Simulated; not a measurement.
## Geometry relaxation of Cr3GaO6 (part 1 of 3)

- system: Cr3GaO6 (10 atoms in the cell)
- method: DFT PBE+U, scalar-relativistic, plane waves, PAW, Ueff = 3.7 eV on Cr d, spin-polarised

The structure was built on a prototype by a generator; it need not be a known phase. Figures and captions count atoms from 1; the log counts them from 0 in places.

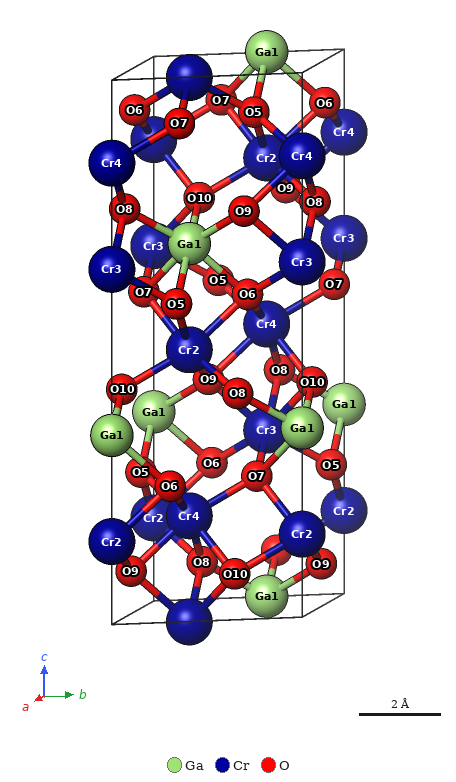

Fig. 1: The input geometry (ball-and-stick view of the cell 3 times as large as that of the calculation, set on its symmetry axes, seen slightly off an axis; atoms are numbered from 1 in the order of the input). Near neighbours in the crystal (not all of them lie inside the picture): Ga has 6 O at 1.96 to 2.01 Å; Cr has 6 O at 1.96 to 2.01 Å; O has 3 Cr at 1.96 to 2.01 Å and 1 Ga at 1.96 to 2.01 Å.

The input:
```yaml
crystal:
  lattice:
    - [2.47558145, 1.42927761, 4.52543147]
    - [-2.47558145, 1.42927761, 4.52543147]
    - [0.0, -2.85855523, 4.52543147]
  atoms:
    - { symbol: Ga, position: [0.34748, 0.34748, 0.34748] }
    - { symbol: Cr, position: [0.15252, 0.15252, 0.15252], spin: 2.71 }
    - { symbol: Cr, position: [0.65252, 0.65252, 0.65252], spin: 2.72 }
    - { symbol: Cr, position: [0.84748, 0.84748, 0.84748], spin: 2.71 }
    - { symbol: O, position: [0.5558, 0.9442, 0.25] }
    - { symbol: O, position: [0.25, 0.5558, 0.9442] }
    - { symbol: O, position: [0.9442, 0.25, 0.5558] }
    - { symbol: O, position: [0.4442, 0.0558, 0.75] }
    - { symbol: O, position: [0.75, 0.4442, 0.0558] }
    - { symbol: O, position: [0.0558, 0.75, 0.4442] }
basis:
  ecutwfc: 420
kpoints:
  mp_grid: { grid: [6, 6, 6] }
hamiltonian:
  xc: pbe
  hubbard: { sites: [{ species: Cr, l: d, u_eff: 3.7 }] }
scf:
  occupations: { method: gaussian, width: 0.1 }
output:
  forces: true
  stress: true
  eigenvalues: true
  populations: true
magnetization:
  spin_polarized: true
relax:
  adjacent_minimum: "off"
  f_tol: 0.05
  max_steps: 80
  cell: { stress_tol: 0.5 }
```

Command:
```bash
dft run input.yaml --threads 4 --pin off --max-ram 10240MiB --backend cpu --events-out ev --progress --plain --runs-dir out
```

Log:
```
Ga: projections on atomic orbitals take those of the free atom [Ar] 3d10 4s2 4p1, of charge +0.00 (hamiltonian.pseudopotentials.projection_atoms); the dataset's partial waves leave at most 1.1e-6 of an orbital's norm unspanned inside its sphere
Cr: projections on atomic orbitals take those of the free atom [Ne] 3s2 3p6 3d5 4s1, of charge +0.00 (hamiltonian.pseudopotentials.projection_atoms); the dataset's partial waves leave at most 7.0e-7 of an orbital's norm unspanned inside its sphere
O: projections on atomic orbitals take those of the free atom [He] 2s2 2p4, of charge +0.00 (hamiltonian.pseudopotentials.projection_atoms); the dataset's partial waves leave at most 1.9e-8 of an orbital's norm unspanned inside its sphere
Engine: dft, aarch64-unknown-linux-gnu
Pseudopotentials: kind: paw
Pseudopotential: Ga, paw, valence charge 13, recommended cutoff 420 eV (normal), Ga.paw
Pseudopotential: Cr, paw, valence charge 14, recommended cutoff 420 eV (normal), Cr.paw
Pseudopotential: O, paw, valence charge 6, recommended cutoff 420 eV (normal), O.paw
Functional definition: PBE
  parameter kappa = 0.804
  parameter beta = 0.06672455060314922
  exchange = pbe_x(kappa = kappa, mu = beta*pi^2/3)
  correlation = pbe_c(beta = beta)
Crystal: 10 atoms, lattice volume = 96.074 Å³
Basis set: ecut = 420 eV, 1857 PW (Γ), exchange–correlation on 72×72×72 points (8 copies of the dense FFT grid, shifted against one another)
Bands: 60, of which v1, the nominal top of the filled ones, is band 46 counted from 1 (45 counted from 0)
Symmetry: 3 space group operations
Space group: R3 (ITA 146), of the structure as read, at distance tolerance 4.6e-5 Å
Magnetic group: BNS 146.10 (UNI 1240), of the structure as read, at distance tolerance 4.6e-5 Å
k-points: 40 of 216 (time reversal used)
Non-local potential: Ga, projectors of the file, l = 0: 2, l = 1: 2, l = 2: 3, l = 3: 1
Non-local potential: Cr, projectors of the file, l = 0: 3, l = 1: 2, l = 2: 3, l = 3: 1
Non-local potential: O, projectors of the file, l = 0: 2, l = 1: 2, l = 2: 1
PAW form: soft (Blöchl's): semilocal exchange-correlation on the pseudo side does not see the compensation charge
PAW one-centre angular grid: Ga, 590 points (default); XC on 64 Gauss nodes
PAW one-centre angular grid: Cr, 590 points (default); XC on 64 Gauss nodes
PAW one-centre angular grid: O, 110 points (default); XC on 64 Gauss nodes
Initial density: superposition of atomic densities (chi_scale 0.1, normalization cell, long waves kept (reshape's long-wave potential 0.01 eV rms))
Starting moments: Σ|m| = 8.14 μB on 3 of 10 sites
Initial wavefunctions: pseudopotential atomic-orbital guess
Functional: x = pbe(κ = 0.804, μ = 0.2195149727645171), c = pbe(β = 0.06672455060314922)
iter 1 solved again at ethr=2.96e-3 eV; its pass at ethr=3.10e-3 eV (dr2=2.70e0 eV) is discarded
SCF iter   1: F=—  HF=-17314.523102 eV  |F-HF|=—  |Δ(HF+E_count)|=         —  Δρ=6.69e-2 (↑6.69e-2 ↓6.69e-2)  dr2=2.70e0  dr2_m=2.78e0  M=9.000 μB ∫|m|=10.081 μB  β_m=1.00  ethr=2.96e-3  ⟨swp⟩=1.0  Hψ=21782  notcnv=0
preconditioner: auto → Resta (q_TF=auto, 2.704 Å⁻¹)  ε∞=6.7  [insulator: Δε(μ)=0.917 eV  Ē_g=13.006 eV  σ=0.100 eV  W_gap=1.00  n_scr=26 (ndim 8)  ℏωp=31.0 eV  f_vac=0.000  D(μ)=0.00/eV (n_scr^D=0)  ε∞_Penn≈6.7]
spin=Collinear: Resta preconditioning applied to the charge; magnetization (m = ρ↑ − ρ↓) channel mixes plain (no charge-response kernel on spin).
SCF iter   2: F=—  HF=-17316.257164 eV  |F-HF|=—  |Δ(HF+E_count)|=    1.73e0  Δρ=2.77e-2 (↑2.77e-2 ↓2.50e-2)  dr2=1.29e0  dr2_m=1.81e-2  M=9.000 μB ∫|m|=10.144 μB  β_m=1.00  ethr=2.96e-3  ⟨swp⟩=3.0  Hψ=9600  notcnv=0
SCF iter   3: F=—  HF=-17317.281388 eV  |F-HF|=—  |Δ(HF+E_count)|=    1.02e0  Δρ=9.69e-3 (↑9.52e-3 ↓9.69e-3)  dr2=1.51e-1  dr2_m=8.72e-4  M=9.000 μB ∫|m|=10.107 μB  β_m=0.30  ethr=1.42e-3  ⟨swp⟩=2.0  Hψ=8528  notcnv=0  defer=147
SCF iter   4: F=—  HF=-17317.857514 eV  |F-HF|=—  |Δ(HF+E_count)|=   5.76e-1  Δρ=7.42e-3 (↑7.42e-3 ↓5.23e-3)  dr2=9.11e-2  dr2_m=4.94e-3  M=9.000 μB ∫|m|=9.989 μB  β_m=0.30  ethr=1.66e-4  ⟨swp⟩=2.0  Hψ=7982  notcnv=0  defer=385
SCF iter   5: F=—  HF=-17318.187187 eV  |F-HF|=—  |Δ(HF+E_count)|=   3.30e-1  Δρ=4.66e-3 (↑4.66e-3 ↓2.84e-3)  dr2=3.16e-2  dr2_m=4.99e-3  M=9.000 μB ∫|m|=9.919 μB  β_m=0.30  ethr=1.00e-4  ⟨swp⟩=2.0  Hψ=6991  notcnv=0  defer=385
SCF iter   6: F=—  HF=-17318.370060 eV  |F-HF|=—  |Δ(HF+E_count)|=   1.83e-1  Δρ=2.99e-3 (↑2.99e-3 ↓1.89e-3)  dr2=5.51e-3  dr2_m=4.01e-3  M=9.000 μB ∫|m|=9.869 μB  β_m=0.30  ethr=3.48e-5  ⟨swp⟩=2.5  Hψ=7999  notcnv=0  defer=379
SCF iter   7: F=—  HF=-17318.467059 eV  |F-HF|=—  |Δ(HF+E_count)|=   9.70e-2  Δρ=2.29e-3 (↑2.29e-3 ↓2.02e-3)  dr2=7.09e-4  dr2_m=3.89e-3  M=9.000 μB ∫|m|=9.820 μB  β_m=0.30  ethr=6.06e-6  ⟨swp⟩=2.0  Hψ=6882  notcnv=0  defer=379
SCF iter   8: F=—  HF=-17318.519086 eV  |F-HF|=—  |Δ(HF+E_count)|=   5.20e-2  Δρ=2.10e-3 (↑2.01e-3 ↓2.10e-3)  dr2=1.28e-4  dr2_m=3.64e-3  M=9.000 μB ∫|m|=9.777 μB  β_m=0.30  ethr=7.79e-7  ⟨swp⟩=2.3  Hψ=8110  notcnv=0  defer=379
SCF iter   9: F=—  HF=-17318.548072 eV  |F-HF|=—  |Δ(HF+E_count)|=   2.90e-2  Δρ=2.53e-3 (↑2.53e-3 ↓1.50e-3)  dr2=1.26e-3  dr2_m=3.54e-3  M=9.000 μB ∫|m|=9.736 μB  β_m=0.30  ethr=1.40e-7  ⟨swp⟩=2.1  Hψ=8063  notcnv=0  defer=379
SCF iter  10: F=—  HF=-17318.564626 eV  |F-HF|=—  |Δ(HF+E_count)|=   1.66e-2  Δρ=2.29e-3 (↑2.29e-3 ↓1.37e-3)  dr2=1.07e-3  dr2_m=2.93e-3  M=9.000 μB ∫|m|=9.704 μB  β_m=0.30  ethr=1.40e-7  ⟨swp⟩=2.5  Hψ=8274  notcnv=0  defer=380
SCF iter  11: F=—  HF=-17318.573874 eV  |F-HF|=—  |Δ(HF+E_count)|=   9.25e-3  Δρ=1.65e-3 (↑1.65e-3 ↓1.50e-3)  dr2=6.54e-5  dr2_m=2.18e-3  M=9.000 μB ∫|m|=9.679 μB  β_m=0.30  ethr=1.40e-7  ⟨swp⟩=2.9  Hψ=8464  notcnv=0  defer=380
SCF iter  12: F=—  HF=-17318.579323 eV  |F-HF|=—  |Δ(HF+E_count)|=   5.45e-3  Δρ=1.68e-3 (↑1.68e-3 ↓1.19e-3)  dr2=2.94e-4  dr2_m=1.81e-3  M=9.000 μB ∫|m|=9.656 μB  β_m=0.30  ethr=7.19e-8  ⟨swp⟩=2.0  Hψ=8289  notcnv=0  defer=384
SCF iter  13: F=—  HF=-17318.582573 eV  |F-HF|=—  |Δ(HF+E_count)|=   3.25e-3  Δρ=1.50e-3 (↑1.50e-3 ↓1.02e-3)  dr2=2.66e-4  dr2_m=1.40e-3  M=9.000 μB ∫|m|=9.637 μB  β_m=0.30  ethr=7.19e-8  ⟨swp⟩=2.2  Hψ=7848  notcnv=0  defer=384
SCF iter  14: F=—  HF=-17318.584497 eV  |F-HF|=—  |Δ(HF+E_count)|=   1.92e-3  Δρ=1.24e-3 (↑1.24e-3 ↓9.28e-4)  dr2=1.08e-4  dr2_m=1.03e-3  M=9.000 μB ∫|m|=9.622 μB  β_m=0.30  ethr=7.19e-8  ⟨swp⟩=2.8  Hψ=8856  notcnv=0  defer=385
Mixer restart at iter 14: flushing history
spin-set hold released at iteration 14 (site moments contracting): the magnetisation degrees of freedom join the quasi-Newton model from the next iteration; the mixer history was flushed
SCF iter  15: F=—  HF=-17318.585681 eV  |F-HF|=—  |Δ(HF+E_count)|=   1.18e-3  Δρ=1.04e-3 (↑1.04e-3 ↓8.21e-4)  dr2=6.64e-5  dr2_m=7.65e-4  M=9.000 μB ∫|m|=9.609 μB  β_m=0.53  ethr=7.19e-8  ⟨swp⟩=2.0  Hψ=7475  notcnv=0  defer=384
SCF iter  16: F=—  HF=-17318.587629 eV  |F-HF|=—  |Δ(HF+E_count)|=   1.95e-3  Δρ=4.11e-4 (↑4.11e-4 ↓2.81e-4)  dr2=2.82e-5  dr2_m=1.04e-4  M=9.000 μB ∫|m|=9.564 μB  β_m=0.82  ethr=7.19e-8  ⟨swp⟩=2.6  Hψ=8647  notcnv=0  defer=379
Mixer restart at iter 16: flushing history
SCF iter  17: F=—  HF=-17315.836745 eV  |F-HF|=—  |Δ(HF+E_count)|=         —  Δρ=1.07e-3 (↑1.07e-3 ↓5.88e-4)  dr2=2.88e-4  dr2_m=4.69e-4  M=9.000 μB ∫|m|=9.506 μB  β_m=1.00  ethr=3.10e-8  ⟨swp⟩=4.0  Hψ=12697  notcnv=0  defer=379
Mixer restart at iter 17: flushing history
SCF iter  18: F=—  HF=-17318.586987 eV  |F-HF|=—  |Δ(HF+E_count)|=    2.75e0  Δρ=8.00e-4 (↑8.00e-4 ↓2.70e-4)  dr2=2.47e-4  dr2_m=1.56e-4  M=9.000 μB ∫|m|=9.517 μB  β_m=0.82  ethr=5.49e-5  ⟨swp⟩=1.5  Hψ=6676  notcnv=0  defer=376
SCF iter  19: F=—  HF=-17318.587664 eV  |F-HF|=—  |Δ(HF+E_count)|=   6.76e-4  Δρ=6.48e-4 (↑6.48e-4 ↓8.96e-5)  dr2=4.06e-4  dr2_m=8.82e-5  M=9.000 μB ∫|m|=9.532 μB  β_m=0.91  ethr=2.72e-7  ⟨swp⟩=2.0  Hψ=8236  notcnv=0  defer=376
SCF iter  20: F=—  HF=-17318.587832 eV  |F-HF|=—  |Δ(HF+E_count)|=   1.68e-4  Δρ=4.47e-4 (↑3.90e-4 ↓4.47e-4)  dr2=4.81e-4  dr2_m=9.35e-6  M=9.000 μB ∫|m|=9.538 μB  β_m=0.74  ethr=2.72e-7  ⟨swp⟩=2.4  Hψ=8149  notcnv=0  defer=376
SCF iter  21: F=—  HF=-17318.587736 eV  |F-HF|=—  |Δ(HF+E_count)|=   9.58e-5  Δρ=1.29e-4 (↑1.29e-4 ↓5.54e-5)  dr2=5.96e-6  dr2_m=7.20e-6  M=9.000 μB ∫|m|=9.543 μB  β_m=0.87  ethr=2.72e-7  ⟨swp⟩=2.0  Hψ=7857  notcnv=0  defer=376
SCF iter  22: F=—  HF=-17318.587742 eV  |F-HF|=—  |Δ(HF+E_count)|=         —  Δρ=4.28e-5 (↑3.72e-5 ↓4.28e-5)  dr2=3.04e-6  dr2_m=4.34e-7  M=9.000 μB ∫|m|=9.546 μB  β_m=1.00  ethr=6.55e-9  ⟨swp⟩=2.4  Hψ=8029  notcnv=0  defer=376
Mixer restart at iter 22: flushing history
SCF iter  23: F=—  HF=-17316.997689 eV  |F-HF|=—  |Δ(HF+E_count)|=         —  Δρ=2.04e-2 (↑2.04e-2 ↓3.36e-5)  dr2=4.64e-1  dr2_m=9.16e-2  M=9.000 μB ∫|m|=10.065 μB  ethr=5.49e-5  ⟨swp⟩=1.5  Hψ=6407  notcnv=0  defer=376
Mixer restart at iter 23: flushing history
SCF iter  24: F=—  HF=-17318.587742 eV  |F-HF|=—  |Δ(HF+E_count)|=         —  Δρ=4.78e-5 (↑4.14e-5 ↓4.78e-5)  dr2=4.94e-6  dr2_m=3.85e-7  M=9.000 μB ∫|m|=9.546 μB  β_m=0.87  ethr=3.34e-9  ⟨swp⟩=3.6  Hψ=8095  notcnv=0  defer=251
SCF iter  25: F=—  HF=-17318.587742 eV  |F-HF|=—  |Δ(HF+E_count)|=   5.43e-7  Δρ=5.83e-5 (↑5.83e-5 ↓3.21e-5)  dr2=6.33e-6  dr2_m=2.29e-7  M=9.000 μB ∫|m|=9.546 μB  β_m=0.66  ethr=3.34e-9  ⟨swp⟩=2.0  Hψ=9000  notcnv=0  defer=251
SCF iter  26: F=—  HF=-17318.587741 eV  |F-HF|=—  |Δ(HF+E_count)|=         —  Δρ=1.08e-5 (↑1.08e-5 ↓8.02e-6)  dr2=1.64e-8  dr2_m=6.56e-8  M=9.000 μB ∫|m|=9.546 μB  β_m=1.00  ethr=3.34e-9  ⟨swp⟩=2.0  Hψ=7833  notcnv=0  defer=251
Mixer restart at iter 26: flushing history
SCF iter  27: F=—  HF=-17317.813769 eV  |F-HF|=—  |Δ(HF+E_count)|=         —  Δρ=1.38e-2 (↑1.38e-2 ↓2.44e-6)  dr2=2.20e-1  dr2_m=4.22e-2  M=9.000 μB ∫|m|=9.795 μB  ethr=5.49e-5  ⟨swp⟩=1.5  Hψ=5884  notcnv=0  defer=251
Mixer restart at iter 27: flushing history
SCF iter  28: F=—  HF=-17318.587741 eV  |F-HF|=—  |Δ(HF+E_count)|=         —  Δρ=8.17e-6 (↑8.17e-6 ↓7.78e-6)  dr2=1.40e-8  dr2_m=4.85e-8  M=9.000 μB ∫|m|=9.546 μB  β_m=0.66  ethr=1.80e-11  ⟨swp⟩=3.6  Hψ=12414  notcnv=0  defer=251
SCF iter  29: F=—  HF=-17318.587741 eV  |F-HF|=—  |Δ(HF+E_count)|=   5.50e-8  Δρ=6.38e-6 (↑6.38e-6 ↓3.57e-6)  dr2=7.22e-9  dr2_m=1.99e-8  M=9.000 μB ∫|m|=9.546 μB  β_m=0.83  ethr=1.53e-11  ⟨swp⟩=2.0  Hψ=8984  notcnv=0  defer=251
SCF iter  30: F=-17318.587741 eV  HF=-17318.587741 eV  |F-HF|=1.28e-8  |Δ(HF+E_count)|=   3.68e-8  Δρ=3.41e-6 (↑2.61e-6 ↓3.41e-6)  dr2=1.84e-8  dr2_m=2.45e-9  M=9.000 μB ∫|m|=9.547 μB  ethr=7.93e-12  ⟨swp⟩=7.4  Hψ=16930  notcnv=0
SCF 1 converged in 30 iterations: F = -17318.587741 eV  dr2 = 1.84e-8
  greatest PAW one-centre occupation: 1.000 electrons in one spin orbital (limit 2), on the Cr atom at site 2 (counted from 0), in its partial waves of l = 0
relax step   1: F+E_penalty+E_count = -17318.58774119 eV  Δ(F+E_penalty+E_count) = +0.000e0 eV  max|allowed force component| = 1.321e0 eV/Å  Δτ_max = 0.0000 Å  P = +12.717 GPa  Ω = 96.074 Å³  (30 SCF iters, dr2 threshold 1.00e-7 eV, accepted)
Crystal: 10 atoms, lattice volume = 99.026 Å³
Basis set: ecut = 420 eV, 1917 PW (Γ), exchange–correlation on 72×72×72 points (8 copies of the dense FFT grid, shifted against one another)
Initial density: handed on by an earlier stage of this run
Starting moments: Σ|m| = 8.14 μB on 3 of 10 sites; this step starts from the density that it was given
Initial wavefunctions: those handed on with the density
iter 1 solved again at ethr=4.02e-5 eV; its pass at ethr=3.10e-3 eV (dr2=3.65e-2 eV) is discarded
```

Cost: the PBE+U cell relaxation behind this (10 atoms in its input) took 2.4 min on 4 threads of Arm Neoverse V2, with a peak memory of 0.89 GiB. The host was shared, and the program was a development build.
